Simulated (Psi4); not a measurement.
## Single-point calculation of PO

System: PO (Phosphorus monoxide), multiplicity 2.
Method: HF/def2-TZVPD, UHF (Psi4 1.11).

The geometry comes from this level: GFN2-xTB.

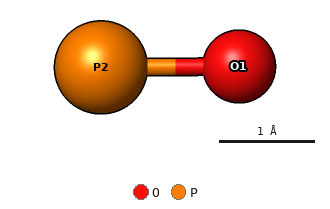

**Figure 1.** The input geometry (ball-and-stick view, seen at a tilt; atoms are numbered from 1 in the order of the input). Bond lengths as drawn: O–P 1.46 Å.

### The input (op.in)
```
memory 1600 MB

molecule geom {
  0 2
  O      0.00000000     0.00000000     0.00000000
  P      0.00000000     0.00000000     2.74972159
  units bohr
  symmetry c1
}

set basis def2-TZVPD
set reference uhf
set puream true
set scf_type df
set df_basis_scf def2-universal-jfit
set maxiter 150

energy('scf')
print_variables()
```

Run as:
```bash
psi4 op.in op.out -n 1
```

### Output
```
Psi4 1.11 release

   => Loading Basis Set <=

    Name: DEF2-TZVPD
    Role: ORBITAL
    Keyword: BASIS

         ---------------------------------------------------------
                                   SCF
                              UHF Reference
                        1 Threads,   1525 MiB Core
         ---------------------------------------------------------

  ==> Geometry <==

    Molecular point group: c1
    Full point group: C_inf_v

    Geometry (in Bohr), charge = 0, multiplicity = 2:

       Center              X                  Y                   Z               Mass
    ------------   -----------------  -----------------  -----------------  -----------------
         O            0.000000000000     0.000000000000    -1.813319604112    15.994914619570
         P            0.000000000000     0.000000000000     0.936401985888    30.973761998420

  Running in c1 symmetry.

  Rotational constants: A = ************  B =      0.75483  C =      0.75483 [cm^-1]
  Rotational constants: A = ************  B =  22629.23785  C =  22629.23785 [MHz]
  Nuclear repulsion =   43.640781829116015

  Charge       = 0
  Multiplicity = 2
  Electrons    = 23
  Nalpha       = 12
  Nbeta        = 11

  ==> Algorithm <==

  SCF Algorithm Type is DF.
  DIIS enabled.
  MOM disabled.
  Fractional occupation disabled.
  Guess Type is SAD.
  Energy threshold   = 1.00e-06
  Density threshold  = 1.00e-06
  Integral threshold = 1.00e-12

  ==> Primary Basis <==

  Basis Set: DEF2-TZVPD
    Blend: DEF2-TZVPD
    Number of shells: 29
    Number of basis functions: 83
    Number of Cartesian functions: 95
    Spherical Harmonics?: true
    Max angular momentum: 3

   => Loading Basis Set <=

    Name: DEF2-UNIVERSAL-JFIT
    Role: JKFIT
    Keyword: DF_BASIS_SCF

  ==> Integral Setup <==

  DFHelper Memory: AOs need 0.007 GiB; user supplied 1.118 GiB.
  SCF_SUBTYPE=INCORE selected. In-core MEM_DF algorithm will be used.
  Using in-core AOs.

  ==> MemDFJK: Density-Fitted J/K Matrices <==

    J tasked:                   Yes
    K tasked:                   Yes
    wK tasked:                   No
    Memory [MiB]:              1144
    Algorithm:                 Core
    Schwarz Cutoff:           1E-12
    Mask sparsity (%):       0.1742
    Fitting Condition:        1E-10

   => Auxiliary Basis Set <=

  Basis Set: DEF2-UNIVERSAL-JFIT
    Blend: DEF2-UNIVERSAL-JFIT
    Number of shells: 32
    Number of basis functions: 100
    Number of Cartesian functions: 124
    Spherical Harmonics?: true
    Max angular momentum: 4

  Minimum eigenvalue in the overlap matrix is 5.2077563524E-04.
  Reciprocal condition number of the overlap matrix is 9.9718142638E-05.
    Using symmetric orthogonalization.

  ==> Pre-Iterations <==

  SCF Guess: Superposition of Atomic Densities via on-the-fly atomic UHF (no occupation information).

   -------------------------
    Irrep   Nso     Nmo
   -------------------------
     A         83      83
   -------------------------
    Total      83      83
   -------------------------

  ==> Iterations <==

                           Total Energy        Delta E     RMS |[F,P]|

   @DF-UHF iter SAD:  -412.65449490150394   -4.12654e+02   0.00000e+00
   @DF-UHF iter   1:  -413.26356540785133   -6.09071e-01   5.99170e-03 ADIIS/DIIS
   @DF-UHF iter   2:  -413.27773543399024   -1.41700e-02   5.99036e-03 ADIIS/DIIS
   @DF-UHF iter   3:  -413.36866696507514   -9.09315e-02   4.43889e-04 ADIIS/DIIS
   @DF-UHF iter   4:  -413.37013303342735   -1.46607e-03   1.35065e-04 ADIIS/DIIS
   @DF-UHF iter   5:  -413.37030873442905   -1.75701e-04   4.92128e-05 DIIS
   @DF-UHF iter   6:  -413.37034189512082   -3.31607e-05   1.95718e-05 DIIS
   @DF-UHF iter   7:  -413.37034901816241   -7.12304e-06   1.06553e-05 DIIS
   @DF-UHF iter   8:  -413.37035187150661   -2.85334e-06   6.04801e-06 DIIS
   @DF-UHF iter   9:  -413.37035280116493   -9.29658e-07   4.87313e-06 DIIS
   @DF-UHF iter  10:  -413.37035386570557   -1.06454e-06   3.81336e-06 DIIS
   @DF-UHF iter  11:  -413.37035497215078   -1.10645e-06   2.70264e-06 DIIS
   @DF-UHF iter  12:  -413.37035565993193   -6.87781e-07   1.55509e-06 DIIS
   @DF-UHF iter  13:  -413.37035583321858   -1.73287e-07   6.16346e-07 DIIS
  Energy and wave function converged.

  ==> Post-Iterations <==

   @Spin Contamination Metric:   2.128271575E-02
   @S^2 Expected:                7.500000000E-01
   @S^2 Observed:                7.712827158E-01
   @S   Expected:                5.000000000E-01
   @S   Observed:                5.000000000E-01

    Orbital Energies [Eh]
    ---------------------

    Alpha Occupied:

       1A    -80.129218     2A    -20.585106     3A     -7.267573
       4A     -5.069795     5A     -5.047313     6A     -5.031162
       7A     -1.370872     8A     -0.759727     9A     -0.606712
      10A     -0.557184    11A     -0.536991    12A     -0.330632

    Alpha Virtual:

      13A      0.009011    14A      0.079595    15A      0.106502
      16A      0.132850    17A      0.135223    18A      0.142436
      19A      0.186095    20A      0.186601    21A      0.241074
      22A      0.252408    23A      0.310504    24A      0.312993
      25A      0.426718    26A      0.439960    27A      0.499930
      28A      0.505444    29A      0.507896    30A      0.537162
      31A      0.549471    32A      0.557625    33A      0.580021
      34A      0.580581    35A      0.706903    36A      0.725369
      37A      0.813523    38A      0.941575    39A      0.941648
      40A      0.958265    41A      1.009188    42A      1.161931
      43A      1.521288    44A      1.521292    45A      1.533838
      46A      1.537845    47A      1.566301    48A      1.566325
      49A      1.618704    50A      1.619600    51A      1.649365
      52A      1.729962    53A      1.730174    54A      1.958492
      55A      1.962477    56A      2.013962    57A      2.073235
      58A      2.073393    59A      2.274055    60A      2.507171
      61A      2.508267    62A      2.651437    63A      3.262501
      64A      3.274294    65A      3.419237    66A      4.179861
      67A      5.576263    68A      5.576264    69A      5.667227
      70A      5.667245    71A      5.830432    72A      5.837326
      73A      6.074321    74A      6.943169    75A      6.943189
      76A      7.194026    77A      7.195850    78A      7.528443
      79A      7.988484    80A      7.988957    81A      8.616726
      82A     15.625189    83A     45.347472

    Beta Occupied:

       1A    -80.126452     2A    -20.573180     3A     -7.263849
       4A     -5.070632     5A     -5.031074     6A     -5.020172
       7A     -1.342079     8A     -0.706804     9A     -0.526686
      10A     -0.514594    11A     -0.512152

    Beta Virtual:

      12A      0.020151    13A      0.060417    14A      0.082514
      15A      0.111679    16A      0.135840    17A      0.144273
      18A      0.145076    19A      0.200863    20A      0.202120
      21A      0.254553    22A      0.268551    23A      0.312565
      24A      0.324657    25A      0.442581    26A      0.468841
      27A      0.504786    28A      0.518797    29A      0.519546
      30A      0.542985    31A      0.557102    32A      0.572856
      33A      0.610484    34A      0.611897    35A      0.728221
      36A      0.747757    37A      0.819615    38A      0.942756
      39A      0.954191    40A      0.968821    41A      1.020068
      42A      1.161102    43A      1.532994    44A      1.549702
      45A      1.556161    46A      1.563974    47A      1.578617
      48A      1.578719    49A      1.627839    50A      1.634751
      51A      1.661683    52A      1.730702    53A      1.769248
      54A      1.958310    55A      1.982808    56A      2.021333
      57A      2.090353    58A      2.090844    59A      2.278938
      60A      2.509464    61A      2.528378    62A      2.657518
      63A      3.280356    64A      3.297989    65A      3.428979
      66A      4.186023    67A      5.587196    68A      5.587200
      69A      5.674680    70A      5.674785    71A      5.832922
      72A      5.847509    73A      6.080882    74A      6.963201
      75A      6.963266    76A      7.197337    77A      7.215007
      78A      7.535693    79A      7.990113    80A      8.010964
      81A      8.617194    82A     15.628779    83A     45.352644

    Final Occupation by Irrep:
              A
    DOCC [    11 ]
    SOCC [     1 ]
    NA   [    12 ]
    NB   [    11 ]

  @DF-UHF Final Energy:  -413.37035583321858

   => Energetics <=

    Nuclear Repulsion Energy =             43.6407818291160154
    One-Electron Energy =                -660.0423550914292719
    Two-Electron Energy =                 203.0312174290946814
    Total Energy =                       -413.3703558332185821

  UHF NO Occupations:
  HONO-2 :   10  A 1.9968715
  HONO-1 :   11  A 1.9927391
  HONO-0 :   12  A 1.0000000
  LUNO+0 :   13  A 0.0072609
  LUNO+1 :   14  A 0.0031285
  LUNO+2 :   15  A 0.0001227
  LUNO+3 :   16  A 0.0001125

Computation Completed

Properties will be evaluated at   0.000000,   0.000000,   0.000000 [a0]

Properties computed using the SCF density matrix

 Multipole Moments:

 ------------------------------------------------------------------------------------
     Multipole            Electronic (a.u.)      Nuclear  (a.u.)        Total (a.u.)
 ------------------------------------------------------------------------------------

 L = 1.  Multiply by 2.5417464519 to convert [e a0] to [Debye]
 Dipole X            :          0.0000000            0.0000000            0.0000000
 Dipole Y            :          0.0000000            0.0000000            0.0000000
 Dipole Z            :          1.4490415           -0.4605270            0.9885145
 Magnitude           :                                                    0.9885145

 ------------------------------------------------------------------------------------

	total time  =          0 seconds =       0.00 minutes

  Variable Map:
  ----------------------------------------------------------------------------
  "CURRENT ENERGY"           =>    -413.370355833219
  "CURRENT REFERENCE ENERGY" =>    -413.370355833219
  "DD SOLVATION ENERGY"      =>       0.000000000000
  "HF KINETIC ENERGY"        =>     412.231704788946
  "HF POTENTIAL ENERGY"      =>    -825.602060622165
  "HF TOTAL ENERGY"          =>    -413.370355833219
  "HF VIRIAL RATIO"          =>       2.002762162713
  "NUCLEAR REPULSION ENERGY" =>      43.640781829116
  "ONE-ELECTRON ENERGY"      =>    -660.042355091429
  "PCM POLARIZATION ENERGY"  =>       0.000000000000
  "PE ENERGY"                =>       0.000000000000
  "SCF ITERATION ENERGY"     =>    -413.370355833219
  "SCF ITERATIONS"           =>      13.000000000000
  "SCF TOTAL ENERGY"         =>    -413.370355833219
  "TWO-ELECTRON ENERGY"      =>     203.031217429095

  Array Variable Map:
  ----------------------------------------------------------------------------
  "CURRENT DIPOLE"           =>       0.000000000000 ... 0.988514494158 1 by 3
  "SCF DIPOLE"               =>       0.000000000000 ... 0.988514494158 1 by 3
  "SCF TOTAL ENERGIES"       =>    -412.654494901504 ... -413.370355833219 1 by 14

    Psi4 run time: 0:00:00.40
```

### Results in brief

| quantity | value |
| --- | --- |
| outcome | converged |
| total energy | −413.370356 hartree |
| basis functions | 83 |
| ⟨S²⟩ | 0.771 |
| dipole moment | 2.51 D |
| hardware | 1 thread of AMD EPYC (Zen 5), 16 GiB of memory available, shared host |
| wall time | 0.96 s |
| peak memory | 0.2 GiB |

### Notes

These settings are looser than, or depart from, a standard set-up, so the numbers are not reference values for this system. The record of the run, not the program, notes: Coulomb fitting set used for exchange.
